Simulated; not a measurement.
BH3O3: geometry relaxation

BH3O3, SMILES OB(O)O, computed with RHF-MP2, frozen core/def2-TZVP.

Figures and captions count atoms from 1; the log counts them from 0 in places.

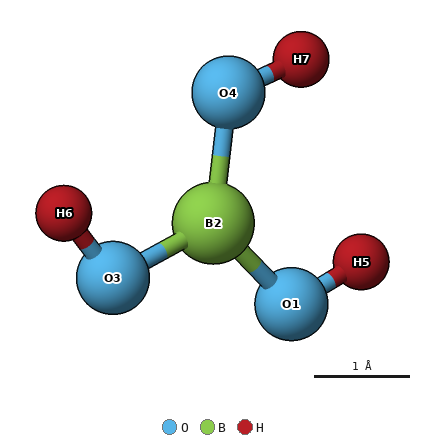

The input geometry (ball-and-stick view, seen at a tilt; atoms are numbered from 1 in the order of the input). Bond lengths as drawn: B–O 1.37 to 1.39 Å and H–O 0.97 Å.

### Input
```yaml
crystal:
  periodic: [false, false, false]
  atoms:
    - { symbol: O, position_ang: [-1.118866, 0.809254, 0.326545] }
    - { symbol: B, position_ang: [-0.012508, -0.006941, 0.234374] }
    - { symbol: O, position_ang: [0.501982, -0.471149, 1.417225] }
    - { symbol: O, position_ang: [0.607927, -0.386638, -0.946288] }
    - { symbol: H, position_ang: [-1.453267, 1.116761, -0.530356] }
    - { symbol: H, position_ang: [1.276193, -1.034687, 1.248106] }
    - { symbol: H, position_ang: [0.19854, -0.026601, -1.749595] }
basis:
  gaussian: { orbitals: def2-TZVP }
hamiltonian:
  xc: hf
output:
  forces: true
correlation:
  method: mp2
relax:
  f_tol: 0.003
  max_steps: 120
```

Launch command:
```bash
dft run input.yaml --threads 1 --pin off --max-ram 2560MiB --backend cpu --events-out ev --progress --plain --runs-dir out
```

### Output
```
The last accepted step is kept in [file] (removed where the run ends without a failure and the disk answers)
Engine: dft, aarch64-unknown-linux-gnu
Functional definition: HF
  exchange = exact_x
  correlation = 0
these checks for a lower state are left out or cut short: cluster_reference
1050 factors; integrals over basis functions are off by at most 3.1e-4 eV
mean field evaluation 1: about -6833.6126 eV, gradient 5.2e1 eV
mean field evaluation 2: about -6833.6127 eV, gradient 5.2e1 eV
mean field evaluation 4: about -6838.1503 eV, gradient 2.8e0 eV
mean field evaluation 8: about -6838.1774 eV, gradient 1.4e-4 eV
mean field -6838.17736269 eV, -251.2983829958 hartree, gradient 1.8e-6 eV, S^2 0.000000; 0 other end points of the search recorded, 0 dependent functions left out
4 core orbitals not correlated: weight in the atoms' cores, before any rotation towards them, 1.000 or more for the frozen orbitals, at most 0.000 for the correlated occupied ones
reference -6838.17736269 eV, -251.2983829958 hartree; 12, 12 occupied and 126, 126 virtual orbitals, 1050 factors
second order -21.97007635 eV of doubles, -0.00000000 eV of singles
the calculation of the forces begins
relax step   1: F+E_penalty+E_count = -6860.14743904 eV  Δ(F+E_penalty+E_count) = +0.000e0 eV  max|allowed force component| = 3.966e-1 eV/Å  Δτ_max = 0.0000 Å  (37 SCF iters, accepted)
these checks for a lower state are left out or cut short: starts, cluster_reference, orbital_swaps, neighbouring_geometries, increment
1050 factors; integrals over basis functions are off by at most 3.0e-4 eV
mean field evaluation 16: about -6838.2138 eV, gradient 1.4e-2 eV
mean field -6838.21381070 eV, -251.2997224354 hartree, gradient 3.1e-6 eV, S^2 0.000000; 0 other end points of the search recorded, 0 dependent functions left out
4 core orbitals not correlated: weight in the atoms' cores, before any rotation towards them, 1.000 or more for the frozen orbitals, at most 0.000 for the correlated occupied ones
reference -6838.21381070 eV, -251.2997224354 hartree; 12, 12 occupied and 126, 126 virtual orbitals, 1050 factors
second order -21.94035635 eV of doubles, -0.00000000 eV of singles
the calculation of the forces begins
relax step   2: F+E_penalty+E_count = -6860.15416705 eV  Δ(F+E_penalty+E_count) = -6.728e-3 eV  max|allowed force component| = 1.194e-1 eV/Å  Δτ_max = 0.0078 Å  (30 SCF iters, accepted)
these checks for a lower state are left out or cut short: starts, cluster_reference, orbital_swaps, neighbouring_geometries, increment
1050 factors; integrals over basis functions are off by at most 3.0e-4 eV
mean field -6838.22799870 eV, -251.3002438349 hartree, gradient 3.8e-6 eV, S^2 0.000000; 0 other end points of the search recorded, 0 dependent functions left out
4 core orbitals not correlated: weight in the atoms' cores, before any rotation towards them, 1.000 or more for the frozen orbitals, at most 0.000 for the correlated occupied ones
reference -6838.22799870 eV, -251.3002438349 hartree; 12, 12 occupied and 126, 126 virtual orbitals, 1050 factors
second order -21.92695209 eV of doubles, -0.00000000 eV of singles
the calculation of the forces begins
relax step   3: F+E_penalty+E_count = -6860.15495080 eV  Δ(F+E_penalty+E_count) = -7.837e-4 eV  max|allowed force component| = 2.607e-2 eV/Å  Δτ_max = 0.0037 Å  (31 SCF iters, accepted)
these checks for a lower state are left out or cut short: starts, cluster_reference, orbital_swaps, neighbouring_geometries, increment
1050 factors; integrals over basis functions are off by at most 3.0e-4 eV
mean field evaluation 32: about -6838.2303 eV, gradient 3.5e-6 eV
mean field -6838.23028469 eV, -251.3003278433 hartree, gradient 3.5e-6 eV, S^2 0.000000; 0 other end points of the search recorded, 0 dependent functions left out
4 core orbitals not correlated: weight in the atoms' cores, before any rotation towards them, 1.000 or more for the frozen orbitals, at most 0.000 for the correlated occupied ones
reference -6838.23028469 eV, -251.3003278433 hartree; 12, 12 occupied and 126, 126 virtual orbitals, 1050 factors
second order -21.92481596 eV of doubles, -0.00000000 eV of singles
the calculation of the forces begins
relax step   4: F+E_penalty+E_count = -6860.15510065 eV  Δ(F+E_penalty+E_count) = -1.498e-4 eV  max|allowed force component| = 1.381e-2 eV/Å  Δτ_max = 0.0069 Å  (30 SCF iters, accepted)
these checks for a lower state are left out or cut short: starts, cluster_reference, orbital_swaps, neighbouring_geometries, increment
1050 factors; integrals over basis functions are off by at most 3.0e-4 eV
mean field -6838.23058308 eV, -251.3003388089 hartree, gradient 2.0e-6 eV, S^2 0.000000; 0 other end points of the search recorded, 0 dependent functions left out
4 core orbitals not correlated: weight in the atoms' cores, before any rotation towards them, 1.000 or more for the frozen orbitals, at most 0.000 for the correlated occupied ones
reference -6838.23058308 eV, -251.3003388089 hartree; 12, 12 occupied and 126, 126 virtual orbitals, 1050 factors
second order -21.92453142 eV of doubles, -0.00000000 eV of singles
the calculation of the forces begins
relax step   5: F+E_penalty+E_count = -6860.15511450 eV  Δ(F+E_penalty+E_count) = -1.385e-5 eV  max|allowed force component| = 5.506e-3 eV/Å  Δτ_max = 0.0013 Å  (27 SCF iters, accepted)
these checks for a lower state are left out or cut short: starts, cluster_reference, orbital_swaps, neighbouring_geometries, increment
1050 factors; integrals over basis functions are off by at most 3.0e-4 eV
mean field -6838.23057568 eV, -251.3003385369 hartree, gradient 2.0e-6 eV, S^2 0.000000; 0 other end points of the search recorded, 0 dependent functions left out
4 core orbitals not correlated: weight in the atoms' cores, before any rotation towards them, 1.000 or more for the frozen orbitals, at most 0.000 for the correlated occupied ones
reference -6838.23057568 eV, -251.3003385369 hartree; 12, 12 occupied and 126, 126 virtual orbitals, 1050 factors
second order -21.92453976 eV of doubles, -0.00000000 eV of singles
the calculation of the forces begins
relax step   6: F+E_penalty+E_count = -6860.15511543 eV  Δ(F+E_penalty+E_count) = -9.363e-7 eV  max|allowed force component| = 5.293e-4 eV/Å  Δτ_max = 0.0003 Å  (22 SCF iters, accepted)
```

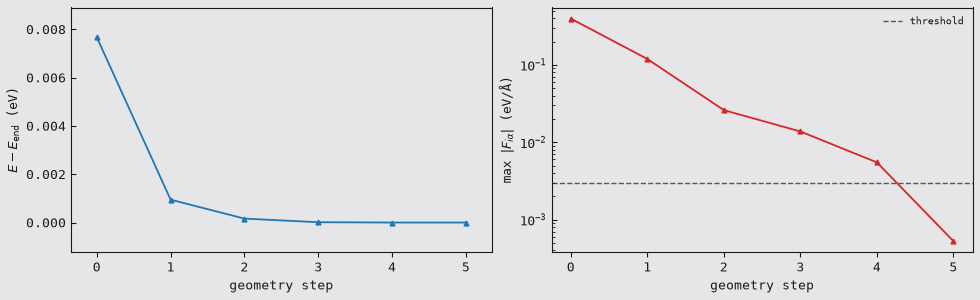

Progress of the relaxation, step by step (the first geometry is step 0 here and step 1 in the log). After 5 geometry steps the energy has fallen by 0.008 eV. Largest force component: 0.4 eV/Å at the start, 0.00053 eV/Å at the end. The largest move after the best rigid fit is that of H5, 0.014 Å. Largest moves by element: H 0.014 Å, O 0.010 Å, B 0.005 Å. Among the contacts that change: O1–H5 0.970 → 0.961 Å, O1–B2 1.378 → 1.373 Å, B2–O3 1.371 → 1.366 Å. (Atoms are counted from 1 in the order of the input.)

```
these checks for a lower state are left out or cut short: cluster_reference
1050 factors; integrals over basis functions are off by at most 3.0e-4 eV
mean field -6838.23057568 eV, -251.3003385369 hartree, gradient 2.0e-6 eV, S^2 0.000000; 1 other end points of the search recorded, 0 dependent functions left out
4 core orbitals not correlated: weight in the atoms' cores, before any rotation towards them, 1.000 or more for the frozen orbitals, at most 0.000 for the correlated occupied ones
reference -6838.23057568 eV, -251.3003385369 hartree; 12, 12 occupied and 126, 126 virtual orbitals, 1050 factors
second order -21.92453976 eV of doubles, -0.00000000 eV of singles
the calculation of the forces begins
Total energy: -6860.15511543 eV, -252.1060505120 hartree
Atom 0 at    -1.114539     0.805876     0.325969 Å, force    -0.000058    -0.000033     0.000462 eV/Å
Atom 1 at    -0.012027    -0.006855     0.229005 Å, force     0.000101    -0.000084    -0.000071 eV/Å
Atom 2 at     0.500595    -0.469348     1.407866 Å, force    -0.000529     0.000431    -0.000154 eV/Å
Atom 3 at     0.606254    -0.384960    -0.948833 Å, force     0.000117    -0.000231    -0.000125 eV/Å
Atom 4 at    -1.455896     1.117887    -0.516461 Å, force     0.000048    -0.000003    -0.000023 eV/Å
Atom 5 at     1.268853    -1.029647     1.251791 Å, force     0.000217    -0.000113    -0.000126 eV/Å
Atom 6 at     0.206760    -0.032954    -1.749327 Å, force     0.000104     0.000034     0.000038 eV/Å
Dipole moment:    -0.000742     0.045019    -0.644634 e Å
Checks for a lower state left out: cluster_reference
```

### Trajectory as extended XYZ (Å, eV, eV/Å), 6 frames, from step=1 to step=6
```
7
Properties=species:S:1:pos:R:3:forces:R:3 step=1 energy=-6860.14744
O    -1.1189    0.8093    0.3265    0.0149   0.0150  -0.3826
B    -0.0125   -0.0069    0.2344   -0.0151   0.0087   0.0395
O     0.5020   -0.4711    1.4172    0.2528  -0.1691  -0.2671
O     0.6079   -0.3866   -0.9463   -0.2664   0.2158  -0.2561
H    -1.4533    1.1168   -0.5304    0.1419  -0.1327   0.3966
H     1.2762   -1.0347    1.2481   -0.3367   0.2438   0.0895
H     0.1985   -0.0266   -1.7496    0.2086  -0.1814   0.3802
7
Properties=species:S:1:pos:R:3:forces:R:3 step=2 energy=-6860.15417
O    -1.1166    0.8076    0.3263    0.0428  -0.0236  -0.1194
B    -0.0125   -0.0067    0.2316   -0.0076   0.0025   0.0400
O     0.5009   -0.4699    1.4122    0.0654  -0.0402  -0.1171
O     0.6072   -0.3860   -0.9472   -0.0991   0.0765  -0.0389
H    -1.4513    1.1148   -0.5232    0.0198  -0.0220   0.1070
H     1.2702   -1.0302    1.2461   -0.0854   0.0603   0.0451
H     0.2021   -0.0295   -1.7458    0.0642  -0.0535   0.0834
7
Properties=species:S:1:pos:R:3:forces:R:3 step=3 energy=-6860.15495
O    -1.1151    0.8064    0.3260    0.0182  -0.0129  -0.0144
B    -0.0124   -0.0067    0.2303   -0.0004  -0.0003   0.0223
O     0.5005   -0.4694    1.4093    0.0004   0.0012  -0.0261
O     0.6064   -0.3854   -0.9475   -0.0173   0.0118   0.0127
H    -1.4519    1.1150   -0.5195   -0.0170   0.0124   0.0030
H     1.2682   -1.0287    1.2470    0.0081  -0.0075   0.0200
H     0.2043   -0.0312   -1.7456    0.0080  -0.0048  -0.0174
7
Properties=species:S:1:pos:R:3:forces:R:3 step=4 energy=-6860.15510
O    -1.1147    0.8057    0.3261    0.0134  -0.0094   0.0016
B    -0.0119   -0.0069    0.2283    0.0010  -0.0028   0.0136
O     0.5006   -0.4694    1.4077   -0.0090   0.0079  -0.0124
O     0.6064   -0.3851   -0.9497   -0.0020   0.0011   0.0138
H    -1.4564    1.1185   -0.5157   -0.0013   0.0011  -0.0063
H     1.2690   -1.0298    1.2533    0.0011  -0.0006  -0.0055
H     0.2070   -0.0331   -1.7501   -0.0031   0.0026  -0.0049
7
Properties=species:S:1:pos:R:3:forces:R:3 step=5 energy=-6860.15511
O    -1.1145    0.8057    0.3260   -0.0037   0.0028  -0.0030
B    -0.0120   -0.0070    0.2289    0.0000   0.0013   0.0006
O     0.5006   -0.4693    1.4078    0.0025  -0.0026   0.0038
O     0.6062   -0.3850   -0.9489    0.0001   0.0000  -0.0055
H    -1.4557    1.1179   -0.5165    0.0006  -0.0008   0.0027
H     1.2689   -1.0296    1.2520   -0.0010   0.0008  -0.0005
H     0.2066   -0.0328   -1.7493    0.0016  -0.0014   0.0019
7
Properties=species:S:1:pos:R:3:forces:R:3 step=6 energy=-6860.15511
O    -1.1145    0.8059    0.3260   -0.0001   0.0000   0.0005
B    -0.0120   -0.0069    0.2290    0.0001  -0.0001  -0.0001
O     0.5006   -0.4693    1.4079   -0.0005   0.0004  -0.0002
O     0.6063   -0.3850   -0.9488    0.0001  -0.0002  -0.0001
H    -1.4559    1.1179   -0.5165    0.0000   0.0000   0.0000
H     1.2689   -1.0296    1.2518    0.0002  -0.0001  -0.0001
H     0.2068   -0.0330   -1.7493    0.0001   0.0000   0.0000
```

### Summary

- outcome: converged
- total energy: −6860.1551 eV
- mean-field energy: −6838.2306 eV
- largest force (length of the vector) at the end: 0.001 eV/Å
- hardware: 1 thread of Arm Neoverse N1, 98 GiB of memory available, shared host
- wall time: 79 s
- peak memory: 0.36 GiB
